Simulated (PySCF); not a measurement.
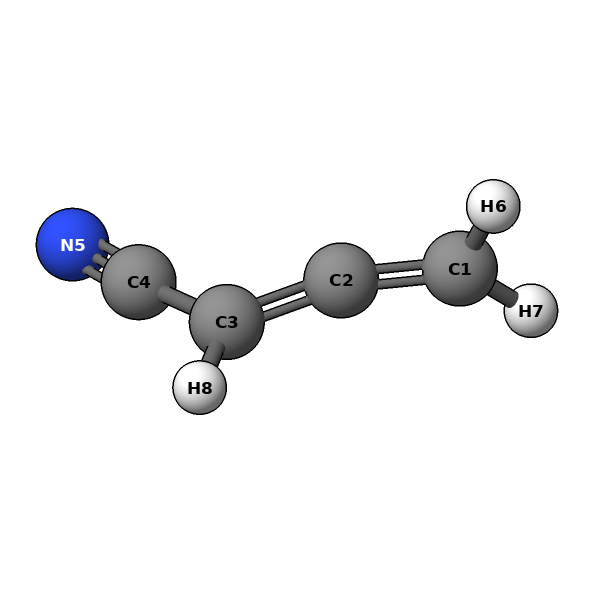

The questions are on isotropic NMR shieldings of the H atoms. Geometry: a frame of a GFN2-xTB molecular-dynamics simulation, not a minimum. Properties computed with GIAO PBE0/pcSseg-1 NMR shielding, non-relativistic, gas phase (PySCF 2.14.0).

List the isotropic NMR shieldings of the H atoms.

```json
{"atom": "H6", "σ (ppm)": "27.37"}
{"atom": "H7", "σ (ppm)": "25.80"}
{"atom": "H8", "σ (ppm)": "26.34"}
```

Timing: the PBE0/pcSseg-1 NMR shielding run behind this (8 atoms in its input) took 13 s of wall time on one thread (processor not recorded).
